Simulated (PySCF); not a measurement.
## Ar: atomic calculation

- system: Ar, configuration 1s2 2s2 2p6 3s1 3p6 4p1, multiplicity 3.
- method: unrestricted PBE, aug-cc-pV(Q+d)Z plus 1 even-tempered diffuse shell per l, non-relativistic, point nucleus (PySCF)

Summary:

| quantity | value |
| --- | --- |
| outcome | converged |
| total energy | −526.345496 hartree |
| kinetic energy | 525.075156 hartree |
| ⟨S²⟩ | 2.001 |
| ⟨L²⟩ | 2.00 |
| SCF iterations | 6 |
| hardware | 1 CPU thread, shared host |
| CPU time | 0.96 s (integrals apart) |

Remarks:

The driver held the occupations shell by shell, and empty s levels lie below the filled 4p. This is not the ground configuration of the species.

Input file:
```python
from pyscf import gto, scf, dft, mp, cc
import basis_set_exchange as bse
mol = gto.M(atom="Ar 0 0 0", charge=0, spin=2, symmetry="D2h",
            basis=gto.basis.parse(bse.get_basis("aug-cc-pV(Q+d)Z", elements=["Ar"], fmt="nwchem", augment_diffuse=1)))
mf = dft.UKS(mol, xc="PBE")
mf.irrep_nelec = {'Ag': (3, 2), 'B1u': (2, 2), 'B2u': (3, 2), 'B3u': (2, 2)}
mf.kernel()
```

The script is an equivalent of what the driver set up; the driver started from orbitals of its own, so the log can be shorter than this script's would be, and it computed the properties (radii, ⟨L²⟩, response) afterwards. It held the occupations shell by shell, which the script's counts by irreducible representation don't always enforce.

Log (extracts):
```
damping factor = 0
level_shift factor = 0
DIIS = <class 'pyscf.scf.diis.CDIIS'>
diis_start_cycle = 1
diis_space = 10
diis_damp = 0
SCF conv_tol = 1e-09
SCF conv_tol_grad = None
number electrons alpha = 10  beta = 8
XC functionals = PBE
    J. P. Perdew, K. Burke, and M. Ernzerhof.,  Phys. Rev. Lett. 77, 3865 (1996)
    J. P. Perdew, K. Burke, and M. Ernzerhof.,  Phys. Rev. Lett. 78, 1396 (1997)
    J. P. Perdew, K. Burke, and M. Ernzerhof.,  Phys. Rev. Lett. 77, 3865 (1996)
    J. P. Perdew, K. Burke, and M. Ernzerhof.,  Phys. Rev. Lett. 78, 1396 (1997)
cycle= 1 E= -526.344938549666  delta_E= -0.00905  |g|= 0.0363  |ddm|= 0.812
cycle= 2 E= -526.345298929134  delta_E= -0.00036  |g|= 0.0229  |ddm|= 0.166
cycle= 3 E= -526.3454939918  delta_E= -0.000195  |g|= 0.00372  |ddm|= 0.0883
cycle= 4 E= -526.345496039343  delta_E= -2.05e-06  |g|= 0.000192  |ddm|= 0.0123
cycle= 5 E= -526.345496077506  delta_E= -3.82e-08  |g|= 6.24e-06  |ddm|= 0.00143
cycle= 6 E= -526.345496077546  delta_E= -3.94e-11  |g|= 8.93e-07  |ddm|= 3.49e-05
converged SCF energy = -526.345496077546  <S^2> = 2.0010627  2S+1 = 3.0007084
```

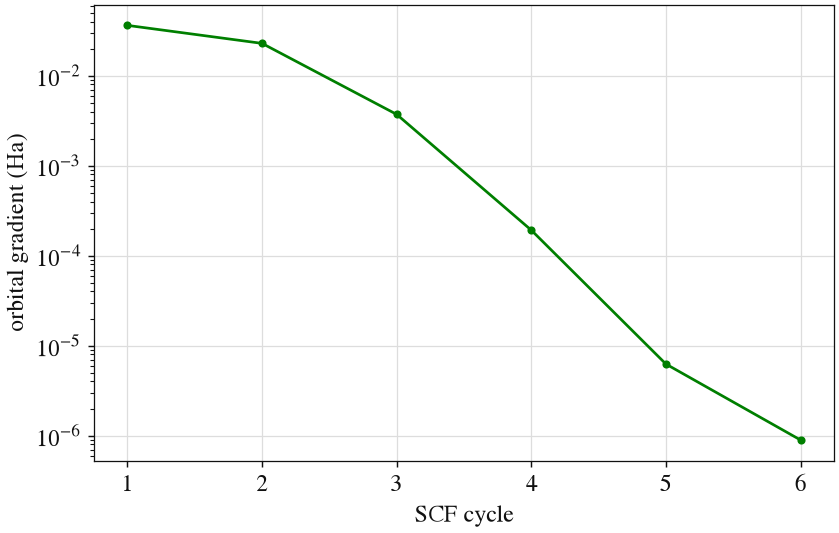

Convergence: orbital gradient against the SCF cycle. The residual falls at every step. It goes from 0.036 to 8.9×10⁻⁷ in 6 steps.

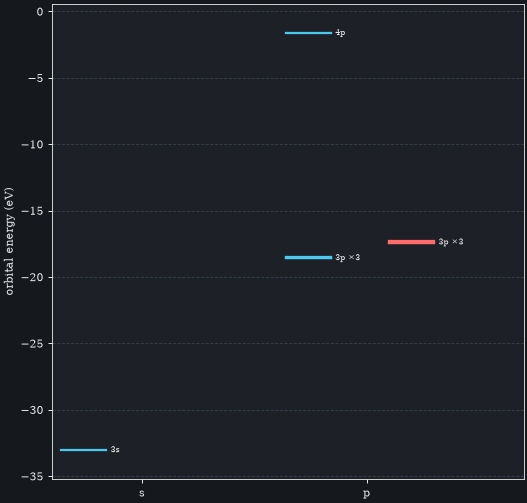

Orbital energies of the mean field, from the top down to −33.0 eV, by angular momentum, α spin at the left of each column and β at the right; ×n counts the orbitals under one label. Empty levels that the record names by l alone aren't drawn. The highest filled orbital is 4p α at −1.63 eV, the lowest empty one s β at −31.7 eV.
